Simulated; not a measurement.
# Geometry relaxation of TaNbO (part 1 of 2)

System: TaNbO (P4/mmm, 3 atoms in the cell).
Method: DFT PBE, scalar-relativistic, plane waves, PAW, no spin polarisation.

The structure was made by a generator, so it may or may not be a known phase. Figures and captions count atoms from 1; the log counts them from 0 in places.

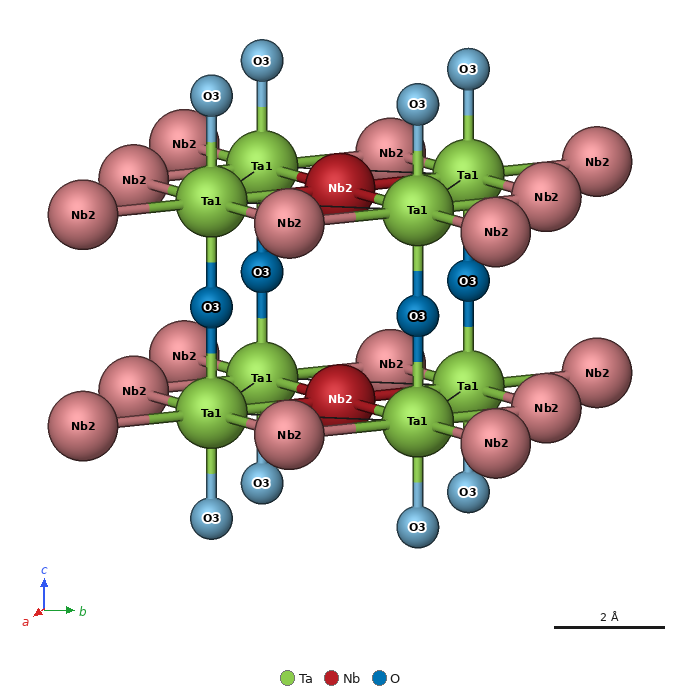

**Figure 1.** The input geometry (ball-and-stick view of the cell of the calculation, seen slightly off an axis; neighbours outside the cell are drawn fainter; atoms are numbered from 1 in the order of the input). Near neighbours in the crystal (not all of them lie inside the picture): Ta has 4 Nb at 2.74 Å and 2 O at 1.96 Å; Nb has 4 Ta at 2.74 Å; O has 2 Ta at 1.96 Å.

## Input file
```yaml
crystal:
  lattice:
    - [3.877698868, 0.0, 0.0]
    - [0.0, 3.877698868, 0.0]
    - [0.0, 0.0, 3.9140782235]
  atoms:
    - { symbol: Ta, position: [0.0, 0.0, 0.0] }
    - { symbol: Nb, position: [0.5, 0.5, 0.0] }
    - { symbol: O, position: [0.0, 0.0, 0.5] }
basis:
  ecutwfc: 420
kpoints:
  mp_grid: { grid: [12, 12, 12] }
hamiltonian:
  xc: pbe
scf:
  occupations: { method: gaussian, width: 0.1 }
output:
  forces: true
  stress: true
  eigenvalues: true
  write_density: true
  write_potential: true
  elf: true
  volumetric_format: npy
relax:
  adjacent_minimum: "off"
  f_tol: 0.01
  max_steps: 80
  cell: { stress_tol: 0.05 }
```

Machine: 1 thread of Intel Xeon @ 2.70GHz, 189 GiB of memory available, shared host.

Launched with:
```bash
dft run input.yaml --threads 1 --pin off --max-ram 2560MiB --backend cpu --events-out ev --progress --plain --runs-dir out
```

## What the program printed
```
Engine: dft, x86_64-unknown-linux-gnu
Pseudopotentials: kind: paw
Pseudopotential: Ta, paw, valence charge 13, recommended cutoff 420 eV (normal), Ta.paw
Pseudopotential: Nb, paw, valence charge 13, recommended cutoff 420 eV (normal), Nb.paw
Pseudopotential: O, paw, valence charge 6, recommended cutoff 420 eV (normal), O.paw
Functional definition: PBE
  parameter kappa = 0.804
  parameter beta = 0.06672455060314922
  exchange = pbe_x(kappa = kappa, mu = beta*pi^2/3)
  correlation = pbe_c(beta = beta)
Crystal: 3 atoms, lattice volume = 58.854 Å³
Basis set: ecut = 420 eV, 1189 PW (Γ), exchange–correlation on 54×54×54 points (8 copies of the dense FFT grid, shifted against one another)
Bands: 20, of which v1, the nominal top of the filled ones, is band 16 counted from 1 (15 counted from 0)
Symmetry: 16 space group operations
Space group: P4/mmm (ITA 123), of the structure as read, at distance tolerance 3.9e-5 Å
k-points: 196 of 1728
Non-local potential: Ta, projectors of the file, l = 0: 3, l = 1: 2, l = 2: 2, l = 3: 1
Non-local potential: Nb, projectors of the file, l = 0: 3, l = 1: 2, l = 2: 2, l = 3: 1
Non-local potential: O, projectors of the file, l = 0: 2, l = 1: 2, l = 2: 1
PAW form: soft (Blöchl's): semilocal exchange-correlation on the pseudo side does not see the compensation charge
PAW one-centre angular grid: Ta, 590 points (default); XC on 64 Gauss nodes
PAW one-centre angular grid: Nb, 590 points (default); XC on 64 Gauss nodes
PAW one-centre angular grid: O, 110 points (default); XC on 64 Gauss nodes
Initial density: superposition of atomic densities (neutral atoms: chi_scale 0, normalization atom), corrected by the library's trained network
Initial wavefunctions: pseudopotential atomic-orbital guess
Functional: x = pbe(κ = 0.804, μ = 0.2195149727645171), c = pbe(β = 0.06672455060314922)
SCF iter   1: F=—  HF=-15048.894276 eV  |F-HF|=—  |Δ(HF+E_count)|=         —  Δρ=2.04e-2  dr2=4.55e-1  ethr=1.77e-3  ⟨swp⟩=5.0  Hψ=18037  notcnv=0
preconditioner: auto → Kerker (q_TF=auto, 2.465 Å⁻¹)  [metal: Δε(μ)=0.003 eV  Ē_g=6.213 eV  σ=0.100 eV  W_gap=0.02  n_scr=18 (ndim 8)  ℏωp=19.4 eV  f_vac=0.000  D(μ)=4.40/eV (n_scr^D=56)]
SCF iter   2: F=—  HF=-15048.835427 eV  |F-HF|=—  |Δ(HF+E_count)|=   5.88e-2  Δρ=8.36e-3  dr2=9.39e-2  ethr=1.42e-3  ⟨swp⟩=1.3  Hψ=5589  notcnv=0
SCF iter   3: F=—  HF=-15048.820817 eV  |F-HF|=—  |Δ(HF+E_count)|=   1.46e-2  Δρ=1.91e-3  dr2=3.33e-3  ethr=2.94e-4  ⟨swp⟩=2.0  Hψ=4328  notcnv=0  defer=1
SCF iter   4: F=—  HF=-15048.820078 eV  |F-HF|=—  |Δ(HF+E_count)|=   7.39e-4  Δρ=7.64e-4  dr2=5.04e-4  ethr=1.04e-5  ⟨swp⟩=2.2  Hψ=5183  notcnv=0  defer=1
SCF iter   5: F=—  HF=-15048.820021 eV  |F-HF|=—  |Δ(HF+E_count)|=   5.67e-5  Δρ=2.02e-4  dr2=2.65e-5  ethr=1.58e-6  ⟨swp⟩=1.8  Hψ=4442  notcnv=0  defer=1
SCF iter   6: F=—  HF=-15048.819578 eV  |F-HF|=—  |Δ(HF+E_count)|=   4.43e-4  Δρ=5.06e-5  dr2=1.88e-6  ethr=8.29e-8  ⟨swp⟩=2.0  Hψ=6570  notcnv=0  defer=1
SCF iter   7: F=—  HF=-15048.819580 eV  |F-HF|=—  |Δ(HF+E_count)|=   1.32e-6  Δρ=1.35e-5  dr2=1.15e-7  ethr=5.88e-9  ⟨swp⟩=2.0  Hψ=5132  notcnv=0  defer=1
SCF iter   8: F=-15048.819580 eV  HF=-15048.819580 eV  |F-HF|=6.40e-9  |Δ(HF+E_count)|=   1.02e-7  Δρ=3.76e-6  dr2=7.63e-9  ethr=3.13e-10  ⟨swp⟩=7.9  Hψ=22085  notcnv=0
SCF 1 converged in 8 iterations: F = -15048.819580 eV  dr2 = 7.63e-9
  greatest PAW one-centre occupation: 0.999 electrons in one spin orbital (limit 2), on the Ta atom at site 0 (counted from 0), in its partial waves of l = 0
relax step   1: F+E_penalty+E_count = -15048.81957964 eV  Δ(F+E_penalty+E_count) = +0.000e0 eV  max|allowed force component| = 1.386e-28 eV/Å  Δτ_max = 0.0000 Å  P = +0.154 GPa  Ω = 58.854 Å³  (8 SCF iters, dr2 threshold 1.00e-7 eV, accepted)
Crystal: 3 atoms, lattice volume = 59.479 Å³
Initial density: handed on by an earlier stage of this run
Initial wavefunctions: those handed on with the density
iter 1 solved again at ethr=3.14e-5 eV; its pass at ethr=3.10e-3 eV (dr2=1.00e-2 eV) is discarded
SCF iter   1: F=—  HF=-15048.822024 eV  |F-HF|=—  |Δ(HF+E_count)|=         —  Δρ=3.03e-3  dr2=1.00e-2  ethr=3.14e-5  ⟨swp⟩=1.0  Hψ=23709  notcnv=0
preconditioner: auto → Kerker (q_TF=auto, 2.460 Å⁻¹)  [metal: Δε(μ)=0.006 eV  Ē_g=4.936 eV  σ=0.100 eV  W_gap=0.03  n_scr=18 (ndim 8)  ℏωp=18.3 eV  f_vac=0.000  D(μ)=5.67/eV (n_scr^D=80)]
SCF iter   2: F=—  HF=-15048.820769 eV  |F-HF|=—  |Δ(HF+E_count)|=   1.26e-3  Δρ=1.18e-3  dr2=1.78e-3  ethr=3.14e-5  ⟨swp⟩=1.2  Hψ=3966  notcnv=0
SCF iter   3: F=—  HF=-15048.820440 eV  |F-HF|=—  |Δ(HF+E_count)|=   3.29e-4  Δρ=3.53e-4  dr2=1.53e-4  ethr=5.56e-6  ⟨swp⟩=1.2  Hψ=3974  notcnv=0
SCF iter   4: F=—  HF=-15048.819965 eV  |F-HF|=—  |Δ(HF+E_count)|=   4.75e-4  Δρ=1.44e-4  dr2=1.40e-5  ethr=4.77e-7  ⟨swp⟩=2.1  Hψ=5192  notcnv=0
SCF iter   5: F=—  HF=-15048.819966 eV  |F-HF|=—  |Δ(HF+E_count)|=   6.70e-7  Δρ=4.02e-5  dr2=1.10e-6  ethr=4.37e-8  ⟨swp⟩=2.0  Hψ=5210  notcnv=0
SCF iter   6: F=-15048.819966 eV  HF=-15048.819966 eV  |F-HF|=2.58e-8  |Δ(HF+E_count)|=   5.59e-7  Δρ=1.02e-5  dr2=6.00e-8  ethr=9.37e-10  ⟨swp⟩=9.4  Hψ=27265  notcnv=0
SCF 2 converged in 6 iterations: F = -15048.819966 eV  dr2 = 6.00e-8
relax step   2: F+E_penalty+E_count = -15048.81996622 eV  Δ(F+E_penalty+E_count) = -3.866e-4 eV  max|allowed force component| = 8.283e-30 eV/Å  Δτ_max = 0.0000 Å  P = -0.577 GPa  Ω = 59.479 Å³  energy of the carried Pulay correction = -8.580e-4 eV  (6 SCF iters, dr2 threshold 3.00e-7 eV, accepted)
Crystal: 3 atoms, lattice volume = 58.984 Å³
iter 1 solved again at ethr=1.29e-6 eV; its pass at ethr=3.10e-3 eV (dr2=4.12e-4 eV) is discarded
SCF iter   1: F=—  HF=-15048.820503 eV  |F-HF|=—  |Δ(HF+E_count)|=         —  Δρ=9.93e-4  dr2=3.68e-4  ethr=1.29e-6  ⟨swp⟩=2.0  Hψ=23279  notcnv=0
preconditioner: auto → Kerker (q_TF=auto, 2.464 Å⁻¹)  [metal: Δε(μ)=0.007 eV  Ē_g=5.299 eV  σ=0.100 eV  W_gap=0.04  n_scr=18 (ndim 8)  ℏωp=18.6 eV  f_vac=0.000  D(μ)=5.69/eV (n_scr^D=80)]
SCF iter   2: F=—  HF=-15048.820426 eV  |F-HF|=—  |Δ(HF+E_count)|=   7.71e-5  Δρ=5.09e-4  dr2=1.26e-4  ethr=1.15e-6  ⟨swp⟩=2.0  Hψ=4360  notcnv=0
SCF iter   3: F=—  HF=-15048.819944 eV  |F-HF|=—  |Δ(HF+E_count)|=   4.82e-4  Δρ=1.30e-4  dr2=1.37e-5  ethr=3.93e-7  ⟨swp⟩=2.1  Hψ=5437  notcnv=0
SCF iter   4: F=—  HF=-15048.819942 eV  |F-HF|=—  |Δ(HF+E_count)|=   1.46e-6  Δρ=4.36e-5  dr2=1.64e-6  ethr=4.27e-8  ⟨swp⟩=2.0  Hψ=5218  notcnv=0
iter 5 did not close the SCF: its close was put off for the readings that it lacked (scf_convergence_deferred on its scf_iter line)
SCF iter   5: F=-15048.819942 eV  HF=-15048.819942 eV  |F-HF|=2.73e-8  |Δ(HF+E_count)|=   3.39e-7  Δρ=1.09e-5  dr2=5.92e-8  ethr=5.12e-9  ⟨swp⟩=2.0  Hψ=5063  notcnv=0
SCF iter   6: F=-15048.819942 eV  HF=-15048.819942 eV  |F-HF|=1.46e-9  |Δ(HF+E_count)|=   4.53e-8  Δρ=2.48e-6  dr2=5.26e-9  ethr=1.85e-10  ⟨swp⟩=5.9  Hψ=23569  notcnv=0
SCF 3 converged in 6 iterations: F = -15048.819942 eV  dr2 = 5.26e-9
relax step   3: F+E_penalty+E_count = -15048.81994247 eV  Δ(F+E_penalty+E_count) = +2.375e-5 eV  max|allowed force component| = 1.630e-29 eV/Å  Δτ_max = 0.0000 Å  P = +0.759 GPa  Ω = 58.984 Å³  energy of the carried Pulay correction = -1.848e-4 eV  (6 SCF iters, dr2 threshold 3.00e-7 eV, rejected (line search))
Crystal: 3 atoms, lattice volume = 59.199 Å³
iter 1 solved again at ethr=1.33e-6 eV; its pass at ethr=3.10e-3 eV (dr2=4.27e-4 eV) is discarded
SCF iter   1: F=—  HF=-15048.821373 eV  |F-HF|=—  |Δ(HF+E_count)|=         —  Δρ=9.61e-4  dr2=4.88e-4  ethr=1.33e-6  ⟨swp⟩=2.0  Hψ=23121  notcnv=0
preconditioner: auto → Kerker (q_TF=auto, 2.462 Å⁻¹)  [metal: Δε(μ)=0.001 eV  Ē_g=5.273 eV  σ=0.100 eV  W_gap=0.01  n_scr=18 (ndim 8)  ℏωp=18.6 eV  f_vac=0.000  D(μ)=5.75/eV (n_scr^D=80)]
SCF iter   2: F=—  HF=-15048.821303 eV  |F-HF|=—  |Δ(HF+E_count)|=   7.03e-5  Δρ=4.26e-4  dr2=9.59e-5  ethr=1.33e-6  ⟨swp⟩=2.0  Hψ=4426  notcnv=0
SCF iter   3: F=—  HF=-15048.820838 eV  |F-HF|=—  |Δ(HF+E_count)|=   4.65e-4  Δρ=1.24e-4  dr2=1.20e-5  ethr=3.00e-7  ⟨swp⟩=1.9  Hψ=4112  notcnv=0
SCF iter   4: F=—  HF=-15048.820839 eV  |F-HF|=—  |Δ(HF+E_count)|=   5.86e-7  Δρ=3.60e-5  dr2=8.68e-7  ethr=3.75e-8  ⟨swp⟩=2.0  Hψ=4168  notcnv=0
SCF iter   5: F=—  HF=-15048.820838 eV  |F-HF|=—  |Δ(HF+E_count)|=   7.87e-7  Δρ=6.91e-6  dr2=1.85e-8  ethr=2.71e-9  ⟨swp⟩=2.1  Hψ=5280  notcnv=0
SCF iter   6: F=—  HF=-15048.820838 eV  |F-HF|=—  |Δ(HF+E_count)|=   1.30e-8  Δρ=1.79e-6  dr2=1.23e-9  ethr=5.78e-11  ⟨swp⟩=2.1  Hψ=5927  notcnv=0
SCF iter   7: F=—  HF=-15048.820838 eV  |F-HF|=—  |Δ(HF+E_count)|=   1.89e-9  Δρ=4.36e-7  dr2=1.22e-10  ethr=3.83e-12  ⟨swp⟩=2.0  Hψ=5658  notcnv=0
SCF iter   8: F=-15048.820838 eV  HF=-15048.820838 eV  |F-HF|=5.46e-12  |Δ(HF+E_count)|=  1.67e-10  Δρ=1.21e-7  dr2=1.15e-11  ethr=1.00e-12  ⟨swp⟩=6.0  Hψ=16885  notcnv=0
SCF 4 converged in 8 iterations: F = -15048.820838 eV  dr2 = 1.15e-11
relax step   4: F+E_penalty+E_count = -15048.82083774 eV  Δ(F+E_penalty+E_count) = -8.715e-4 eV  max|allowed force component| = 2.165e-30 eV/Å  Δτ_max = 0.0000 Å  P = -0.004 GPa  Ω = 59.199 Å³  energy of the carried Pulay correction = -4.771e-4 eV  (8 SCF iters, accepted)
Initial wavefunctions: pseudopotential atomic-orbital guess (no wavefunctions were taken with the density)
iter 1 solved again at ethr=1.05e-8 eV; its pass at ethr=3.10e-3 eV (dr2=3.37e-6 eV) is discarded
SCF iter   1: F=—  HF=-15048.821776 eV  |F-HF|=—  |Δ(HF+E_count)|=         —  Δρ=8.81e-5  dr2=3.66e-7  ethr=1.05e-8  ⟨swp⟩=3.6  Hψ=30301  notcnv=0
preconditioner: auto → Kerker (q_TF=auto, 2.462 Å⁻¹)  [metal: Δε(μ)=0.005 eV  Ē_g=5.274 eV  σ=0.100 eV  W_gap=0.03  n_scr=18 (ndim 8)  ℏωp=18.6 eV  f_vac=0.000  D(μ)=5.73/eV (n_scr^D=80)]
SCF iter   2: F=—  HF=-15048.821352 eV  |F-HF|=—  |Δ(HF+E_count)|=   4.24e-4  Δρ=4.32e-5  dr2=6.20e-8  ethr=1.15e-9  ⟨swp⟩=3.0  Hψ=7180  notcnv=0
SCF iter   3: F=—  HF=-15048.821359 eV  |F-HF|=—  |Δ(HF+E_count)|=   7.27e-6  Δρ=1.88e-5  dr2=1.27e-8  ethr=1.94e-10  ⟨swp⟩=1.4  Hψ=4010  notcnv=0
SCF iter   4: F=—  HF=-15048.821361 eV  |F-HF|=—  |Δ(HF+E_count)|=   1.62e-6  Δρ=5.65e-7  dr2=5.75e-11  ethr=3.98e-11  ⟨swp⟩=2.0  Hψ=4780  notcnv=0
iter 5 did not close the SCF: its close was put off for the readings that it lacked (scf_convergence_deferred on its scf_iter line)
SCF iter   5: F=-15048.821361 eV  HF=-15048.821361 eV  |F-HF|=7.28e-12  |Δ(HF+E_count)|=  2.75e-10  Δρ=1.26e-7  dr2=4.57e-12  ethr=1.00e-12  ⟨swp⟩=1.0  Hψ=3929  notcnv=0
SCF iter   6: F=-15048.821361 eV  HF=-15048.821361 eV  |F-HF|=3.64e-12  |Δ(HF+E_count)|=  7.28e-12  Δρ=2.68e-8  dr2=4.21e-13  ethr=1.00e-12  ⟨swp⟩=4.0  Hψ=16176  notcnv=0
SCF 5 converged in 6 iterations: F = -15048.821361 eV  dr2 = 4.21e-13
relax step   5: F+E_penalty+E_count = -15048.82136086 eV  Δ(F+E_penalty+E_count) = -5.231e-4 eV  max|allowed force component| = 8.546e-31 eV/Å  Δτ_max = 0.0000 Å  P = +0.010 GPa  Ω = 59.199 Å³  stress off target by 2.37e-2 GPa  SCF on the basis re-selected at this cell (its energy is not comparable with the rows above)  (6 SCF iters)
```

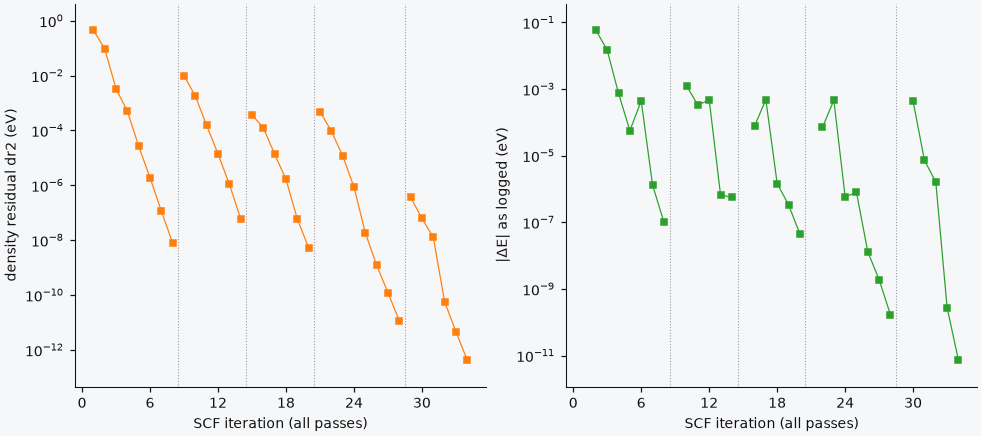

**Figure 2.** Convergence of the self-consistent field: density residual dr2 and size of the energy change against the SCF iteration. The dotted lines part the SCF passes of the relaxation: geometry steps, rejected trials and re-solves on a re-selected basis. The 5 passes take 6 to 8 iterations each, 34 in all.

The PBE cell relaxation behind this (3 atoms in its input) took 55 s of wall time on one thread of Intel Xeon at 2.7 GHz. The machine was shared, and the program was a development build.
